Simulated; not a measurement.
Geometry relaxation of ThB6

The run: geometry relaxation of ThB6 (Pm-3m, 7 atoms in the cell). Method and program: DFT PBE, scalar-relativistic, plane waves, PAW, no spin polarisation.

It belongs to a series of runs on one base structure; here: volume 9.944 Å³/atom. Figures and captions count atoms from 1; the log counts them from 0 in places.

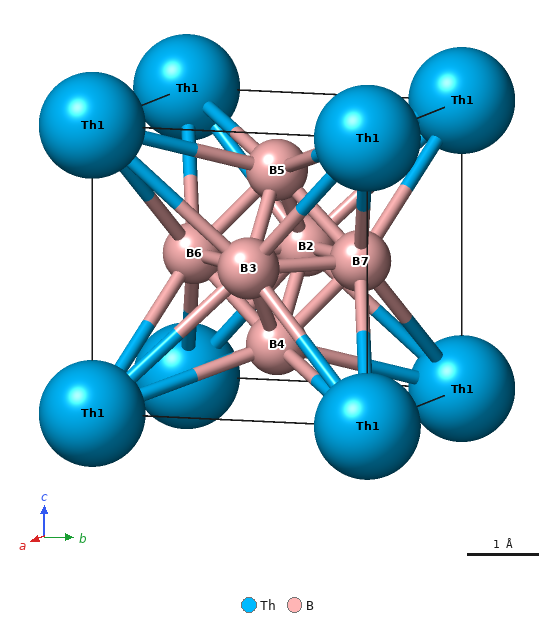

**Figure 1.** The structure as given in the input (ball-and-stick view of the cell of the calculation, seen slightly off an axis; atoms are numbered from 1 in the order of the input).

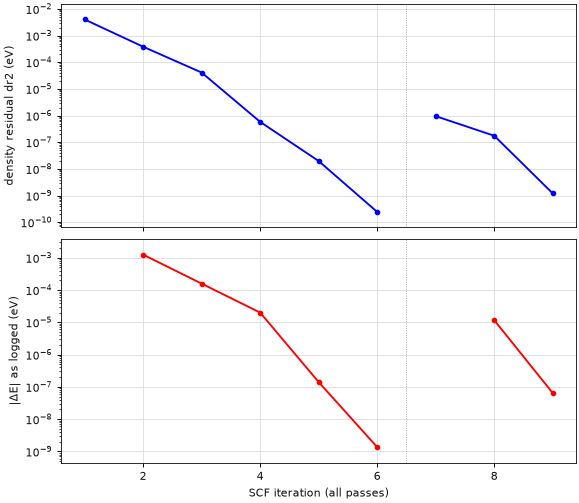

**Figure 2.** Convergence of the self-consistent field: density residual dr2 and size of the energy change against the SCF iteration. The dotted lines part the SCF passes of the relaxation: geometry steps, rejected trials and re-solves on a re-selected basis. The passes take 6 and 3 iterations.

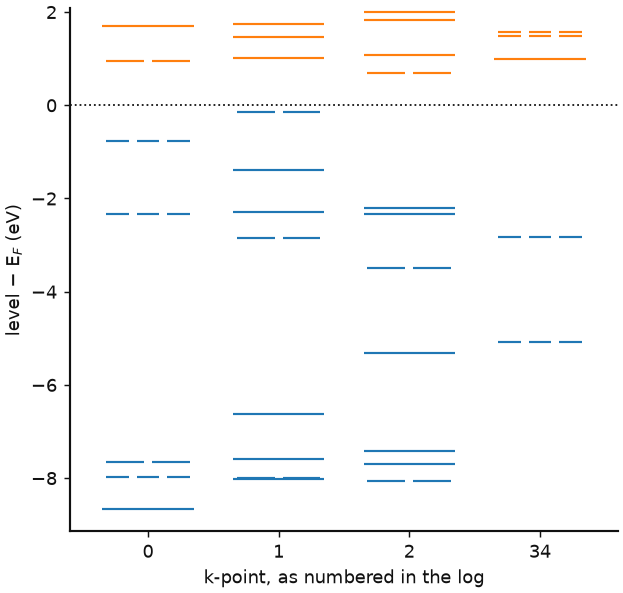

**Figure 3.** Kohn–Sham levels near the Fermi level (dotted) at the few k-points that the log prints; levels within 0.02 eV of each other stand side by side. The system is metallic on the full mesh.

The input that produced these results follows, with the program's output.

## Input
```yaml
crystal:
  lattice:
    - [4.1136013189, 0.0, 0.0]
    - [0.0, 4.1136013189, 0.0]
    - [0.0, 0.0, 4.1136013189]
  atoms:
    - { symbol: Th, position: [0.0, 0.0, 0.0] }
    - { symbol: B, position: [0.1974308408, 0.5, 0.5] }
    - { symbol: B, position: [0.8025691592, 0.5, 0.5] }
    - { symbol: B, position: [0.5, 0.5, 0.1974308408] }
    - { symbol: B, position: [0.5, 0.5, 0.8025691592] }
    - { symbol: B, position: [0.5, 0.1974308408, 0.5] }
    - { symbol: B, position: [0.5, 0.8025691592, 0.5] }
basis:
  ecutwfc: 420
  ecutrho_ratio: 4
kpoints:
  mp_grid: { grid: [8, 8, 8] }
hamiltonian:
  xc: pbe
scf:
  occupations: { method: gaussian, width: 0.05 }
output:
  forces: true
  stress: true
  eigenvalues: true
relax:
  f_tol: 0.01
  max_steps: 40
```

Launched with:
```bash
dft run input.yaml --threads 4 --pin off --max-ram 8192MiB --backend cpu --events-out ev --progress --plain --runs-dir out
```

## Output
```
Warning: output.stress: scf.convergence.dr2_threshold = 1e-7 eV (the SCF's general default) is looser than the 7e-10 eV advised for a printed stress (1e-10 eV for each atom of the cell: 7). What an SCF threshold leaves in a stress goes as its square root, and in the free energy as the threshold itself, and one threshold admits the most on a small cell: of the crystals measured, under no hybrid functional and no lock of the moments, on runs that ended without the residual-converged pass, on stresses that held no estimate of that error, the worst erred by over 100 MPa in a component at 1e-7 eV an atom and by under 5 at 1e-10. Every solve of this run answers to scf.convergence.dr2_threshold, and the tensor of one is reported: a single SCF on the reported geometry and on this run's grids (its basis.xc_grid and basis.ecutrho_ratio typed), with scf.convergence.dr2_threshold at 7e-10 eV or tighter, prints it and tightens no other solve. Else set scf.convergence.dr2_threshold to 7e-10 eV or tighter. The threshold is an SCF's pass mark: one that does not reach it within its budget of iterations ends unconverged, or closes short of it on a stop that the run arms, and scf.convergence.dr2_threshold's page says what that costs each kind of run
Engine: dft, aarch64-unknown-linux-gnu
Pseudopotentials: kind: paw
Pseudopotential: Th, paw, valence charge 12, recommended cutoff 420 eV (normal), Th.paw
Pseudopotential: B, paw, valence charge 3, recommended cutoff 420 eV (normal), B.paw
Functional definition: PBE
  parameter kappa = 0.804
  parameter beta = 0.06672455060314922
  exchange = pbe_x(kappa = kappa, mu = beta*pi^2/3)
  correlation = pbe_c(beta = beta)
Crystal: 7 atoms, lattice volume = 69.609 Å³
Basis set: ecut = 420 eV, 1357 PW (Γ), exchange–correlation on 60×60×60 points (8 copies of the dense FFT grid, shifted against one another)
Bands: 22, of which v1, the nominal top of the filled ones, is band 15 counted from 1 (14 counted from 0)
Symmetry: 48 space group operations
Space group: Pm-3m (ITA 221), of the structure as read, at distance tolerance 4.1e-5 Å
k-points: 35 of 512
Non-local potential: Th, projectors of the file, l = 0: 3, l = 1: 2, l = 2: 2, l = 3: 3
Non-local potential: B, projectors of the file, l = 0: 2, l = 1: 2, l = 2: 1
PAW form: soft (Blöchl's): semilocal exchange-correlation on the pseudo side does not see the compensation charge
PAW one-centre angular grid: Th, 590 points (default); XC on 64 Gauss nodes
PAW one-centre angular grid: B, 110 points (default); XC on 64 Gauss nodes
Initial density: superposition of atomic densities (neutral atoms: chi_scale 0, normalization atom), corrected by the library's trained network
Initial wavefunctions: pseudopotential atomic-orbital guess
Functional: x = pbe(κ = 0.804, μ = 0.2195149727645171), c = pbe(β = 0.06672455060314922)
SCF iter   1: F=—  HF=-14172.560824 eV  |F-HF|=—  |Δ(HF+E_count)|=         —  Δρ=2.66e-3  dr2=4.03e-3  ethr=1.77e-3  ⟨swp⟩=5.3  Hψ=3660  notcnv=0  defer=3
preconditioner: auto → Resta (q_TF=auto, 2.371 Å⁻¹)  ε∞=5.6  [insulator: Δε(μ)=0.085 eV  Ē_g=11.001 eV  σ=0.050 eV  W_gap=0.68  n_scr=18 (ndim 8)  ℏωp=23.6 eV  f_vac=0.000  D(μ)=1.53/eV (n_scr^D=6)  ε∞_Penn≈5.6]
SCF iter   2: F=—  HF=-14172.559574 eV  |F-HF|=—  |Δ(HF+E_count)|=   1.25e-3  Δρ=1.16e-3  dr2=3.82e-4  ethr=1.34e-5  ⟨swp⟩=2.2  Hψ=1766  notcnv=0  defer=39
SCF iter   3: F=—  HF=-14172.559732 eV  |F-HF|=—  |Δ(HF+E_count)|=   1.58e-4  Δρ=3.85e-4  dr2=4.10e-5  ethr=1.27e-6  ⟨swp⟩=2.3  Hψ=1020  notcnv=0  defer=39
iter 4 did not close the SCF: its close was put off for the readings that it lacked (scf_convergence_deferred on its scf_iter line)
SCF iter   4: F=-14172.559752 eV  HF=-14172.559752 eV  |F-HF|=3.51e-8  |Δ(HF+E_count)|=   2.00e-5  Δρ=3.07e-5  dr2=5.81e-7  ethr=1.37e-7  ⟨swp⟩=2.7  Hψ=1251  notcnv=0  defer=39
iter 5 did not close the SCF: its close was put off for the readings that it lacked (scf_convergence_deferred on its scf_iter line)
SCF iter   5: F=-14172.559752 eV  HF=-14172.559752 eV  |F-HF|=5.18e-9  |Δ(HF+E_count)|=   1.41e-7  Δρ=5.27e-6  dr2=1.97e-8  ethr=1.94e-9  ⟨swp⟩=2.2  Hψ=1200  notcnv=0  defer=39
SCF iter   6: F=-14172.559752 eV  HF=-14172.559752 eV  |F-HF|=1.00e-10  |Δ(HF+E_count)|=   1.36e-9  Δρ=6.24e-7  dr2=2.43e-10  ethr=6.56e-11  ⟨swp⟩=6.0  Hψ=3007  notcnv=0
SCF 1 converged in 6 iterations: F = -14172.559752 eV  dr2 = 2.43e-10
  greatest PAW one-centre occupation: 0.977 electrons in one spin orbital (limit 2), on the Th atom at site 0 (counted from 0), in its partial waves of l = 0
relax step   1: F+E_penalty+E_count = -14172.55975205 eV  Δ(F+E_penalty+E_count) = +0.000e0 eV  max|allowed force component| = 1.033e-2 eV/Å  Δτ_max = 0.0000 Å  (6 SCF iters, dr2 threshold 2.50e-6 eV, accepted)
Initial density: handed on by an earlier stage of this run
Initial wavefunctions: those handed on with the density
iter 1 solved again at ethr=2.68e-9 eV; its pass at ethr=3.10e-3 eV (dr2=8.05e-7 eV) is discarded
SCF iter   1: F=—  HF=-14172.559744 eV  |F-HF|=—  |Δ(HF+E_count)|=         —  Δρ=2.96e-5  dr2=9.50e-7  ethr=2.68e-9  ⟨swp⟩=2.1  Hψ=2534  notcnv=0
preconditioner: auto → Resta (q_TF=auto, 2.371 Å⁻¹)  ε∞=5.6  [insulator: Δε(μ)=0.087 eV  Ē_g=10.965 eV  σ=0.050 eV  W_gap=0.68  n_scr=18 (ndim 8)  ℏωp=23.6 eV  f_vac=0.000  D(μ)=1.49/eV (n_scr^D=6)  ε∞_Penn≈5.6]
SCF iter   2: F=—  HF=-14172.559755 eV  |F-HF|=—  |Δ(HF+E_count)|=   1.16e-5  Δρ=1.36e-5  dr2=1.75e-7  ethr=2.68e-9  ⟨swp⟩=2.1  Hψ=974  notcnv=0
SCF iter   3: F=-14172.559755 eV  HF=-14172.559755 eV  |F-HF|=7.37e-10  |Δ(HF+E_count)|=   6.43e-8  Δρ=1.27e-6  dr2=1.20e-9  ethr=3.33e-10  ⟨swp⟩=5.5  Hψ=2723  notcnv=0
SCF 2 converged in 3 iterations: F = -14172.559755 eV  dr2 = 1.20e-9
relax step   2: F+E_penalty+E_count = -14172.55975543 eV  Δ(F+E_penalty+E_count) = -3.381e-6 eV  max|allowed force component| = 5.409e-3 eV/Å  Δτ_max = 0.0001 Å  (3 SCF iters, accepted)
SCF converged after 3 iterations
Free energy (F): -14172.559755 eV
Harris-Foulkes:  -14172.559755 eV  (|F-HF|=7.37e-10)
Internal energy: -14172.557891 eV  (E = F + TS)
E sigma→0 (E₀):  -14172.558823 eV
Entropy (-TS):   -0.001864 eV (-0.266 meV/atom)
Fermi energy:    14.170331 eV
--- Per-component energies (eV) ---
  E_band       = 87.105579
  E_kinetic    = 531.148327
  E_local      = -400.858149  (includes V_loc(G=0)·N_el)
  E_nonlocal   = 230.405237
  E_hartree    = 101.380756
  E_xc         = -584.984552
  E_vxc        = -410.878686  (∫ρ·V_xc dr)
  E_paw        = -12522.852440  (= ΣΔE_a)
  E_vpaw       = -65.472950  (= ΣTr[D̂ρ^β])
  E_aug_tail   = -0.000015  (compensation charges beyond the density's cutoff)
  E_ewald      = -1526.797055
  E_smearing   = -0.001864  (= −TS)
  E_closure    = 0.000000  (closes the sum)
  Σ components = -14172.559755   (vs F -14172.559755, Δ=0.00e0)
--- Forces (eV/Å), atoms counted from 1 ---
  atom   1  Th    -0.00000000    -0.00000000    -0.00000000
  atom   2  B      0.00540865     0.00000000     0.00000000
  atom   3  B     -0.00540865    -0.00000000     0.00000000
  atom   4  B     -0.00000000     0.00000000     0.00540865
  atom   5  B     -0.00000000     0.00000000    -0.00540865
  atom   6  B     -0.00000000     0.00540865     0.00000000
  atom   7  B      0.00000000    -0.00540865    -0.00000000
  max |Σ_I F_I| component: 6.65e-18 eV/Å
--- Stress (GPa, compression-positive) ---
       -0.630911      -0.000000       0.000000
       -0.000000      -0.630911       0.000000
        0.000000       0.000000      -0.630911
  P = ⅓ Tr σ = -0.6309 GPa (-6.309 kbar)
--- Band table (eV; the first three rows and the last of 35) ---
  k-point 0: bands = ["-25.9016", "-3.8972", "-3.8972", "-3.8972", "-1.9562", "5.5179", "6.2020", "6.2020", "6.2020", "6.5187", "6.5187", "11.8377", "11.8377", "11.8377", "13.4081", "13.4081", "13.4081", "15.1295", "15.1295", "15.8764", "16.3036", "16.3036"]
  k-point 1: bands = ["-25.8994", "-4.0550", "-3.8834", "-3.8834", "-1.7832", "4.7801", "6.1567", "6.1802", "6.1802", "6.5824", "7.5449", "11.3312", "11.3312", "11.8737", "12.7840", "14.0289", "14.0289", "15.1846", "15.6327", "15.9043", "16.3336", "16.3336"]
  k-point 2: bands = ["-25.8940", "-4.3679", "-3.8497", "-3.8497", "-1.4122", "3.7873", "6.1194", "6.1194", "6.4699", "6.7520", "8.8497", "10.6788", "10.6788", "11.8306", "11.9647", "14.8617", "14.8617", "15.2467", "15.9958", "16.1761", "16.4072", "16.4072"]
  k-point 34: bands = ["-25.8572", "-4.2456", "-4.2456", "-4.2456", "-0.9757", "3.4992", "3.4992", "3.4992", "9.0886", "9.0886", "9.0886", "11.3435", "11.3435", "11.3435", "15.1697", "15.6655", "15.6655", "15.6655", "15.7331", "15.7331", "15.7331", "17.9305"]
--- Relaxed structure (2 steps of the walk, 2 accepted, 0 SCFs on fresh bases) ---
  F+E_penalty+E_count = -14172.55975543 eV   max|allowed force component| = 5.409e-3 eV/Å
  atoms:
    - { symbol: Th, position: [1.88260860294312e-21, 1.4119564522073423e-21, 9.4130430147155e-22] }
    - { symbol: B, position: [0.1974482845561967, 0.5, 0.5] }
    - { symbol: B, position: [0.8025517154438034, 0.5, 0.5] }
    - { symbol: B, position: [0.5, 0.5, 0.1974482845561967] }
    - { symbol: B, position: [0.5, 0.5, 0.8025517154438034] }
    - { symbol: B, position: [0.5, 0.1974482845561967, 0.5] }
    - { symbol: B, position: [0.5, 0.8025517154438034, 0.5] }
```

## Trajectory as extended XYZ (Å, eV, eV/Å), 2 frames, from step=1 to step=2
```
7
Lattice="4.1136 0.0000 0.0000 0.0000 4.1136 0.0000 0.0000 0.0000 4.1136" Properties=species:S:1:pos:R:3:forces:R:3 step=1 energy=-14172.55975
Th    0.0000    0.0000    0.0000    0.0000   0.0000   0.0000
B     0.8122    2.0568    2.0568    0.0103   0.0000   0.0000
B     3.3014    2.0568    2.0568   -0.0103   0.0000   0.0000
B     2.0568    2.0568    0.8122    0.0000   0.0000   0.0103
B     2.0568    2.0568    3.3014    0.0000   0.0000  -0.0103
B     2.0568    0.8122    2.0568    0.0000   0.0103   0.0000
B     2.0568    3.3014    2.0568    0.0000  -0.0103   0.0000
7
Lattice="4.1136 0.0000 0.0000 0.0000 4.1136 0.0000 0.0000 0.0000 4.1136" Properties=species:S:1:pos:R:3:forces:R:3 step=2 energy=-14172.55976
Th    0.0000    0.0000    0.0000    0.0000   0.0000   0.0000
B     0.8122    2.0568    2.0568    0.0054   0.0000   0.0000
B     3.3014    2.0568    2.0568   -0.0054   0.0000   0.0000
B     2.0568    2.0568    0.8122    0.0000   0.0000   0.0054
B     2.0568    2.0568    3.3014    0.0000   0.0000  -0.0054
B     2.0568    0.8122    2.0568    0.0000   0.0054   0.0000
B     2.0568    3.3014    2.0568    0.0000  -0.0054   0.0000
```

## Results in brief

| quantity | value |
| --- | --- |
| outcome | converged |
| space group (tolerance 0.01 Å) | Pm-3m (221) |
| electrons treated | 30 |
| free energy | −14172.5598 eV |
| Fermi energy | 14.170 eV |
| gap on the k-point mesh | none (metallic) |
| pressure | −0.63 GPa |
| final volume | 69.61 Å³ |
| largest force (length of the vector) at the end | 0.005 eV/Å |
| final cell | a = 4.114 Å, b = 4.114 Å, c = 4.114 Å, α = 90.00°, β = 90.00°, γ = 90.00° |
| hardware | 4 threads of Arm Neoverse V1, 24 GiB of memory available, shared host |
| wall time | 2.5 s (CPU time 8.1 s) |
| peak memory | 0.4 GiB |

## Remarks

Warnings of the run: the SCF threshold is looser than advised for the printed stress. Spin–orbit coupling is left out, which matters for Th.
